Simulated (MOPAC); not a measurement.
# CH₈NP₂Si: geometry relaxation (part 1 of 2)

- system: CH₈NP₂Si, multiplicity 2, SMILES C[N][SiH](P)P
- method: PM6-D3H4, ROHF, dispersion D3H4 (MOPAC 23.2.5)

The geometry comes from this level: GFN2-xTB.

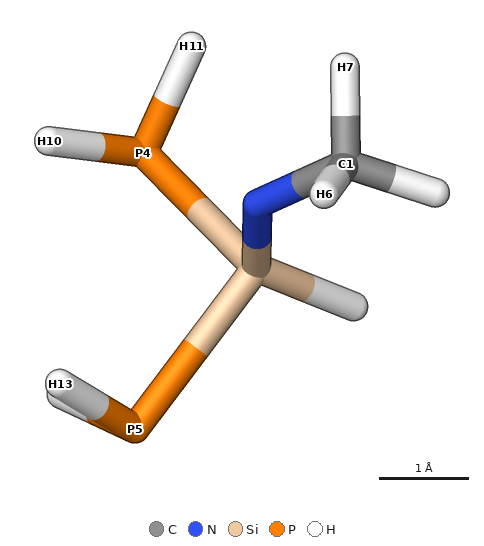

Fig. 1: The structure as given in the input (stick view, seen at a tilt; atoms are numbered from 1 in the order of the input). Bond lengths as drawn: C–H 1.09 to 1.10 Å, C–N 1.42 Å, H–P 1.38 to 1.39 Å, H–Si 1.47 Å, N–Si 1.64 Å and P–Si 2.29 to 2.30 Å.

Input file (ch8np2si.mop):
```
PM6-D3H4 GRADIENTS CYCLES=300 RHF GNORM=0.01 LBFGS DOUBLET OPEN(1,1) AUX(PRECISION=6) T=10M THREADS=1
optimise of CH8NP2Si
C[N][SiH](P)P
C -1.336690 1 1.532000 1 1.093980 1
N -0.329010 1 0.699030 1 0.545750 1
Si -0.186290 1 -0.239670 1 -0.796530 1
P 0.362720 1 -2.366760 1 -0.101480 1
P 1.787410 1 0.304050 1 -1.830160 1
H -0.876900 1 2.474980 1 1.403190 1
H -1.737460 1 1.062010 1 1.998420 1
H -2.166890 1 1.743890 1 0.416350 1
H -1.118800 1 -0.486120 1 -1.912100 1
H 1.383180 1 -1.983700 1 0.750280 1
H -0.556670 1 -2.415350 1 0.929260 1
H 2.303870 1 -0.984630 1 -1.814120 1
H 2.471530 1 0.660260 1 -0.682850 1
```

Launched with:
```bash
mopac ch8np2si.mop
```

Output:
```
MOPAC v23.2.5
PM6-D3H4 CALCULATION RESULTS

 *  PM6-D3H4   - CORRECT DISPERSION AND HYDROGEN BOND TERMS USING THE D3H4 METHOD
 *  DOUBLET    - SPIN STATE DEFINED AS A DOUBLET
 *  RHF        - RESTRICTED HARTREE-FOCK CALCULATION
 *  OPEN(M,N)  - THERE ARE 1 ELECTRONS IN 1 LEVELS
 *  LBFGS      - USE THE LBFGS GEOMETRY OPTIMIZER
 *  THREADS=1  - MULTI-THREADING NOT USED
 *  CYCLES=    - DO A MAXIMUM OF 300 STEPS
 *  GNORM      - EXIT WHEN GRADIENT NORM DROPS BELOW 0.010
 *  AUX        - OUTPUT AUXILIARY INFORMATION
 *  GRADIENTS  - ALL GRADIENTS TO BE PRINTED
PM6-D3H4 GRADIENTS CYCLES=300 RHF GNORM=0.01 LBFGS DOUBLET OPEN(1,1) AUX(PRECISION=6) T=10M THREADS=1
 optimise of CH8NP2Si
 C[N][SiH](P)P
   ATOM   CHEMICAL          X               Y               Z
  NUMBER   SYMBOL      (ANGSTROMS)     (ANGSTROMS)     (ANGSTROMS)

     1       C         -1.33669000  *   1.53200000  *   1.09398000  *
     2       N         -0.32901000  *   0.69903000  *   0.54575000  *
     3      Si         -0.18629000  *  -0.23967000  *  -0.79653000  *
     4       P          0.36272000  *  -2.36676000  *  -0.10148000  *
     5       P          1.78741000  *   0.30405000  *  -1.83016000  *
     6       H         -0.87690000  *   2.47498000  *   1.40319000  *
     7       H         -1.73746000  *   1.06201000  *   1.99842000  *
     8       H         -2.16689000  *   1.74389000  *   0.41635000  *
     9       H         -1.11880000  *  -0.48612000  *  -1.91210000  *
    10       H          1.38318000  *  -1.98370000  *   0.75028000  *
    11       H         -0.55667000  *  -2.41535000  *   0.92926000  *
    12       H          2.30387000  *  -0.98463000  *  -1.81412000  *
    13       H          2.47153000  *   0.66026000  *  -0.68285000  *

          CARTESIAN COORDINATES

    NO.       ATOM           X           Y           Z

     1         C         -1.3367      1.5320      1.0940
     2         N         -0.3290      0.6990      0.5458
     3        Si         -0.1863     -0.2397     -0.7965
     4         P          0.3627     -2.3668     -0.1015
     5         P          1.7874      0.3041     -1.8302
     6         H         -0.8769      2.4750      1.4032
     7         H         -1.7375      1.0620      1.9984
     8         H         -2.1669      1.7439      0.4164
     9         H         -1.1188     -0.4861     -1.9121
    10         H          1.3832     -1.9837      0.7503
    11         H         -0.5567     -2.4154      0.9293
    12         H          2.3039     -0.9846     -1.8141
    13         H          2.4715      0.6603     -0.6829

           Empirical Formula: C H8 N Si P2  =    13 atoms

      MOLECULAR POINT GROUP   :   C1

 DOUBLET STATE CALCULATION

      THERE ARE   15 DOUBLY FILLED LEVELS

      RHF CALCULATION, NO. OF DOUBLY OCCUPIED LEVELS = 15

                       NO. OF SINGLY OCCUPIED LEVELS =    1

          Geometry optimization using L-BFGS
 CYCLE:     1 TIME:   0.117 TIME LEFT: 10.00M  GRAD.:   362.185 HEAT: -127.9638
 CYCLE:     2 TIME:   0.105 TIME LEFT: 10.00M  GRAD.:   359.155 HEAT: -129.2648
 CYCLE:     3 TIME:   0.109 TIME LEFT:  9.99M  GRAD.:   318.952 HEAT: -169.3845
 CYCLE:     4 TIME:   0.113 TIME LEFT:  9.99M  GRAD.:   359.227 HEAT: -129.2725
 CYCLE:     5 TIME:   0.109 TIME LEFT:  9.99M  GRAD.:   319.032 HEAT: -169.3705
 CYCLE:     6 TIME:   0.109 TIME LEFT:  9.99M  GRAD.:   144.009 HEAT: -185.0516
 CYCLE:     7 TIME:   0.117 TIME LEFT:  9.99M  GRAD.:    54.614 HEAT: -192.4073
 CYCLE:     8 TIME:   0.113 TIME LEFT:  9.98M  GRAD.:    48.748 HEAT: -194.5175
 CYCLE:     9 TIME:   0.125 TIME LEFT:  9.98M  GRAD.:    59.127 HEAT: -196.9523
 CYCLE:    10 TIME:   0.109 TIME LEFT:  9.98M  GRAD.:    58.709 HEAT: -201.8436
[... 212 lines of further cycles ...]
 CYCLE:   223 TIME:   0.090 TIME LEFT:  9.64M  GRAD.:     0.092 HEAT: -224.7984
 CYCLE:   224 TIME:   0.090 TIME LEFT:  9.64M  GRAD.:     0.015 HEAT: -224.7984
 CYCLE:   225 TIME:   0.094 TIME LEFT:  9.64M  GRAD.:     0.013 HEAT: -224.7984
 CYCLE:   226 TIME:   0.090 TIME LEFT:  9.64M  GRAD.:     0.012 HEAT: -224.7984
 CYCLE:   227 TIME:   0.094 TIME LEFT:  9.64M  GRAD.:     0.093 HEAT: -224.7984
 CYCLE:   228 TIME:   0.090 TIME LEFT:  9.64M  GRAD.:     0.029 HEAT: -224.7984
 CYCLE:   229 TIME:   0.094 TIME LEFT:  9.64M  GRAD.:     0.022 HEAT: -224.7984
 CYCLE:   230 TIME:   0.090 TIME LEFT:  9.63M  GRAD.:     0.017 HEAT: -224.7984
 CYCLE:   231 TIME:   0.094 TIME LEFT:  9.63M  GRAD.:     0.035 HEAT: -224.7984
 CYCLE:   232 TIME:   0.090 TIME LEFT:  9.63M  GRAD.:     0.016 HEAT: -224.7984

           HEAT OF FORMATION IS ESSENTIALLY STATIONARY

 -------------------------------------------------------------------------------
 PM6-D3H4 GRADIENTS CYCLES=300 RHF GNORM=0.01 LBFGS DOUBLET OPEN(1,1) AUX(PRECISION=6) T=10M THREADS=1
 optimise of CH8NP2Si
 C[N][SiH](P)P

     HERBERTS TEST WAS SATISFIED IN BFGS
     SCF FIELD WAS ACHIEVED

                              PM6-D3H4 CALCULATION

          FINAL HEAT OF FORMATION =       -224.79840 KCAL/MOL =    -940.55651 KJ/MOL

          COSMO AREA              =        153.10 SQUARE ANGSTROMS
          COSMO VOLUME            =        144.67 CUBIC ANGSTROMS

          GRADIENT NORM           =          0.01646          =       0.00457 PER ATOM
          IONIZATION POTENTIAL    =          7.629016 EV          STATE:   1 DOUBLET A
          HOMO (SOMO) LUMO (EV)   =       -8.920 ( -4.285)  0.690
          NO. OF FILLED LEVELS    =         15
          AND NO. OF OPEN LEVELS  =          1
          MOLECULAR WEIGHT        =        124.1139         POINT GROUP:  C1

          MOLECULAR DIMENSIONS (Angstroms)

            Atom       Atom       Distance
            H    12    H     7     6.36532
            H     8    H    11     4.72205
            H     9    H    10     3.63582

          SCF CALCULATIONS        =        234

          WALL-CLOCK TIME         =     22.262 SECONDS
          COMPUTATION TIME        =     21.961 SECONDS

       FINAL  POINT  AND  DERIVATIVES

   PARAMETER     ATOM    TYPE            VALUE        GRADIENT
      1          1  C    CARTESIAN X    -1.248216      0.000361  KCAL/ANGSTROM
      2          1  C    CARTESIAN Y     1.271448     -0.001063  KCAL/ANGSTROM
      3          1  C    CARTESIAN Z     1.138554     -0.001553  KCAL/ANGSTROM
      4          2  N    CARTESIAN X    -0.595214     -0.005197  KCAL/ANGSTROM
      5          2  N    CARTESIAN Y     0.372452      0.004688  KCAL/ANGSTROM
      6          2  N    CARTESIAN Z     0.226680      0.009006  KCAL/ANGSTROM
      7          3 Si    CARTESIAN X     0.130119      0.005756  KCAL/ANGSTROM
      8          3 Si    CARTESIAN Y    -0.485936     -0.001986  KCAL/ANGSTROM
      9          3 Si    CARTESIAN Z    -0.892291     -0.001589  KCAL/ANGSTROM
     10          4  P    CARTESIAN X     0.122227      0.000169  KCAL/ANGSTROM
     11          4  P    CARTESIAN Y    -1.828775      0.001778  KCAL/ANGSTROM
     12          4  P    CARTESIAN Z     0.619361     -0.002763  KCAL/ANGSTROM
     13          5  P    CARTESIAN X     1.728557     -0.003438  KCAL/ANGSTROM
     14          5  P    CARTESIAN Y     0.311527     -0.004660  KCAL/ANGSTROM
     15          5  P    CARTESIAN Z    -1.737193      0.000973  KCAL/ANGSTROM
     16          6  H    CARTESIAN X    -0.602112      0.000793  KCAL/ANGSTROM
     17          6  H    CARTESIAN Y     1.472920     -0.000734  KCAL/ANGSTROM
     18          6  H    CARTESIAN Z     2.032748     -0.000065  KCAL/ANGSTROM
     19          7  H    CARTESIAN X    -2.232708      0.001042  KCAL/ANGSTROM
     20          7  H    CARTESIAN Y     0.850040     -0.002833  KCAL/ANGSTROM
     21          7  H    CARTESIAN Z     1.473201     -0.001529  KCAL/ANGSTROM
     22          8  H    CARTESIAN X    -1.435540     -0.000748  KCAL/ANGSTROM
     23          8  H    CARTESIAN Y     2.242231     -0.001785  KCAL/ANGSTROM
     24          8  H    CARTESIAN Z     0.598848     -0.000797  KCAL/ANGSTROM
     25          9  H    CARTESIAN X    -0.601170     -0.001025  KCAL/ANGSTROM
     26          9  H    CARTESIAN Y    -1.107062     -0.000249  KCAL/ANGSTROM
     27          9  H    CARTESIAN Z    -2.012405     -0.001434  KCAL/ANGSTROM
     28         10  H    CARTESIAN X     0.889026      0.000317  KCAL/ANGSTROM
     29         10  H    CARTESIAN Y    -1.697642      0.002187  KCAL/ANGSTROM
     30         10  H    CARTESIAN Z     1.839026     -0.001900  KCAL/ANGSTROM
     31         11  H    CARTESIAN X    -1.116182     -0.000089  KCAL/ANGSTROM
     32         11  H    CARTESIAN Y    -2.500458      0.003307  KCAL/ANGSTROM
     33         11  H    CARTESIAN Z     0.960075      0.000700  KCAL/ANGSTROM
     34         12  H    CARTESIAN X     2.124146     -0.000880  KCAL/ANGSTROM
     35         12  H    CARTESIAN Y    -0.080666      0.000760  KCAL/ANGSTROM
     36         12  H    CARTESIAN Z    -3.073110     -0.000030  KCAL/ANGSTROM
     37         13  H    CARTESIAN X     2.739957      0.003063  KCAL/ANGSTROM
     38         13  H    CARTESIAN Y     1.172702      0.000379  KCAL/ANGSTROM
     39         13  H    CARTESIAN Z    -1.174668      0.001136  KCAL/ANGSTROM

   ATOM   CHEMICAL          X               Y               Z
  NUMBER   SYMBOL      (ANGSTROMS)     (ANGSTROMS)     (ANGSTROMS)

     1       C         -1.24821605  *   1.27144758  *   1.13855411  *
     2       N         -0.59521373  *   0.37245196  *   0.22667960  *
     3      Si          0.13011906  *  -0.48593635  *  -0.89229143  *
     4       P          0.12222712  *  -1.82877548  *   0.61936117  *
     5       P          1.72855746  *   0.31152704  *  -1.73719265  *
     6       H         -0.60211173  *   1.47291987  *   2.03274827  *
     7       H         -2.23270789  *   0.85003964  *   1.47320134  *
     8       H         -1.43554008  *   2.24223085  *   0.59884824  *
     9       H         -0.60116959  *  -1.10706163  *  -2.01240458  *
    10       H          0.88902609  *  -1.69764250  *   1.83902613  *
    11       H         -1.11618236  *  -2.50045757  *   0.96007464  *
    12       H          2.12414649  *  -0.08066594  *  -3.07310967  *
    13       H          2.73995714  *   1.17270159  *  -1.17466817  *

                             CARTESIAN COORDINATES

   1    C       -1.248216051     1.271447585     1.138554110
   2    N       -0.595213735     0.372451958     0.226679603
   3   Si        0.130119059    -0.485936348    -0.892291429
   4    P        0.122227117    -1.828775484     0.619361168
   5    P        1.728557464     0.311527035    -1.737192650
   6    H       -0.602111728     1.472919872     2.032748265
   7    H       -2.232707886     0.850039643     1.473201338
   8    H       -1.435540076     2.242230847     0.598848245
   9    H       -0.601169588    -1.107061633    -2.012404579
  10    H        0.889026086    -1.697642497     1.839026130
  11    H       -1.116182365    -2.500457569     0.960074638
  12    H        2.124146493    -0.080665941    -3.073109670
  13    H        2.739957141     1.172701585    -1.174668166

           Empirical Formula: C H8 N Si P2  =    13 atoms

      MOLECULAR POINT GROUP   :   C1

                  EIGENVALUES
 -29.23326 -24.20976 -21.72688 -21.15118 -17.73723 -15.67711 -15.04104 -14.77643
 -14.41421 -13.69924 -12.87191 -11.16407  -9.84352  -9.27187  -8.92010  -4.28537
   0.69019   0.80373   1.49857   2.32166   2.85864   3.15483   3.59574   3.75177
   4.51447   4.66134   4.97509   5.30453   5.62363   5.64885   5.71723   5.94150
   7.01849 125.03590 125.21285 125.39554 126.84899 127.18038 128.98315 129.07056
 131.06079 131.22235 131.31052

              NET ATOMIC CHARGES AND DIPOLE CONTRIBUTIONS

  ATOM NO.   TYPE          CHARGE      No. of ELECS.   s-Pop       p-Pop       d-Pop
    1          C          -0.243673        4.2437     1.08457     3.15910
    2          N          -0.437032        5.4370     1.57704     3.85999
    3         Si          -0.212872        4.2129     1.03354     1.77871     1.40063
    4          P           0.163707        4.8363     1.38141     3.43409     0.02079
    5          P          -0.029566        5.0296     1.33096     3.68340     0.01522
    6          H           0.131258        0.8687     0.86874
    7          H           0.134868        0.8651     0.86513
    8          H           0.155241        0.8448     0.84476
    9          H           0.005926        0.9941     0.99407
   10          H           0.070404        0.9296     0.92960
   11          H           0.080157        0.9198     0.91984
   12          H           0.096612        0.9034     0.90339
   13          H           0.084972        0.9150     0.91503
 DIPOLE           X         Y         Z       TOTAL
 POINT-CHG.     1.489    -1.231     1.549     2.477
 HYBRID        -0.156     0.710     1.002     1.238
 SUM            1.334    -0.521     2.551     2.925

          ATOMIC ORBITAL ELECTRON POPULATIONS

     Atom    s        px        py        pz      x^2-y^2     xz        z^2       yz        xy
    1  C   1.08457   1.08124   1.03247   1.04539
    2  N   1.57704   1.45036   1.16166   1.24797
    3 Si   1.03354   0.61824   0.55490   0.60556   0.27213   0.28654   0.24785   0.40582   0.18828
    4  P   1.38141   1.09476   1.18421   1.15512   0.00385   0.00406   0.00500   0.00345   0.00443
    5  P   1.33096   1.22076   1.36565   1.09699   0.00169   0.00368   0.00336   0.00215   0.00433
    6  H   0.86874
    7  H   0.86513
    8  H   0.84476
    9  H   0.99407
   10  H   0.92960
   11  H   0.91984
   12  H   0.90339
   13  H   0.91503

 *                    *
 * JOB ENDED NORMALLY *
 *                    *

 TOTAL JOB TIME:            22.27 SECONDS

 == MOPAC DONE ==
```

Trajectory as extended XYZ (Å, eV, eV/Å), 17 of the 232 frames kept, from step=0 to step=231:
```
13
Properties=species:S:1:pos:R:3:forces:R:3 step=0 energy=-5.54903
C    -1.3367    1.5320    1.0940    0.5054  -0.2713  -0.2005
N    -0.3290    0.6990    0.5457   -0.8179   1.1502   1.3467
Si   -0.1863   -0.2397   -0.7965    7.5132  -6.5847  -4.1808
P     0.3627   -2.3668   -0.1015   -2.2586   5.6399  -3.3489
P     1.7874    0.3040   -1.8302   -6.4300   0.4883   1.2544
H    -0.8769    2.4750    1.4032    0.5755   1.0274   0.3920
H    -1.7375    1.0620    1.9984   -0.3336  -0.5340   1.0300
H    -2.1669    1.7439    0.4163   -0.7420   0.1867  -0.6305
H    -1.1188   -0.4861   -1.9121   -0.5344   0.4217   0.3144
H     1.3832   -1.9837    0.7503    2.4216   0.2978   1.2091
H    -0.5567   -2.4154    0.9293   -2.1298  -0.8967   1.6173
H     2.3039   -0.9846   -1.8141    0.8204  -2.3116  -0.7005
H     2.4715    0.6603   -0.6828    1.4103   1.3862   1.8974
13
Properties=species:S:1:pos:R:3:forces:R:3 step=14 energy=-9.13050
C    -1.3339    1.5442    1.0614    0.3797  -0.2651  -0.1062
N    -0.4864    0.7268    0.2646   -0.6318   0.2111   0.7634
Si   -0.0332   -0.3652   -0.8173    1.2529   0.1397  -1.0218
P     0.1271   -1.9761    0.3203    0.0770  -0.3136   0.3467
P     1.7211    0.2490   -1.6204   -0.6993  -0.2691  -0.0044
H    -0.7671    2.4585    1.3698   -0.1344   0.1700   0.1406
H    -1.6700    0.9624    1.9705    0.0390   0.1152   0.0202
H    -2.2481    1.7865    0.4509   -0.1248   0.2315   0.0914
H    -1.0514   -0.4900   -1.8341   -0.2293  -0.2272  -0.4101
H     1.4570   -2.2783    0.8276   -0.2534  -0.1064   0.1703
H    -0.8660   -2.7587    1.0169    0.0194   0.0331   0.0205
H     2.4523   -0.8188   -2.2934    0.0604   0.2649   0.0277
H     2.6020    0.9503   -0.7169    0.2445   0.0160  -0.0384
13
Properties=species:S:1:pos:R:3:forces:R:3 step=29 energy=-9.56440
C    -1.3181    1.4238    1.0953    0.0661  -0.1283   0.0806
N    -0.7533    0.4201    0.2406    0.1396   0.0080  -0.1930
Si    0.0648   -0.4039   -0.8710   -0.2208  -0.0849   0.1686
P     0.0452   -1.7969    0.5673   -0.0580  -0.1177  -0.0894
P     1.7686    0.3123   -1.5895    0.0803   0.1456   0.0752
H    -0.5477    2.2187    1.2856   -0.1472   0.1209   0.0148
H    -1.6555    1.0013    2.0755    0.0917  -0.1688   0.0879
H    -2.2427    1.8457    0.6095    0.1178   0.0815  -0.1486
H    -0.7204   -0.8025   -2.0473    0.0301  -0.0033  -0.0514
H     1.2004   -2.3739    1.2196   -0.0263   0.0939   0.1357
H    -1.1219   -2.5424    0.9795   -0.0334   0.0587   0.0597
H     2.4136   -0.3988   -2.6712   -0.0200   0.0262  -0.1466
H     2.7704    1.0871   -0.8937   -0.0198  -0.0320   0.0065
13
Properties=species:S:1:pos:R:3:forces:R:3 step=43 energy=-9.70435
C    -1.2385    1.3009    1.1037   -0.0411  -0.0170   0.0325
N    -0.6235    0.3618    0.2026   -0.0856   0.0180   0.0876
Si    0.1229   -0.4840   -0.9160   -0.1986   0.0133   0.0609
P    -0.0405   -1.8884    0.5286    0.1288   0.0785  -0.0471
P     1.8083    0.2787   -1.6024    0.0831   0.0140   0.0399
H    -0.5107    2.1163    1.3527    0.0378   0.0321   0.0323
H    -1.5762    0.8099    2.0552    0.0815  -0.0662  -0.0520
H    -2.1469    1.7538    0.6187    0.0246  -0.0293  -0.0949
H    -0.5685   -0.9529   -2.1303   -0.0259  -0.0040   0.0235
H     0.9228   -2.0490    1.5958    0.0069   0.0345   0.0448
H    -1.3175   -2.3202    1.0524   -0.0626  -0.0310  -0.0487
H     2.2689   -0.0068   -2.9404    0.0312  -0.0345  -0.0952
H     2.8026    1.0705   -0.9206    0.0199  -0.0084   0.0164
```

Hardware: one thread of Arm Neoverse N1. The host was shared with other jobs.
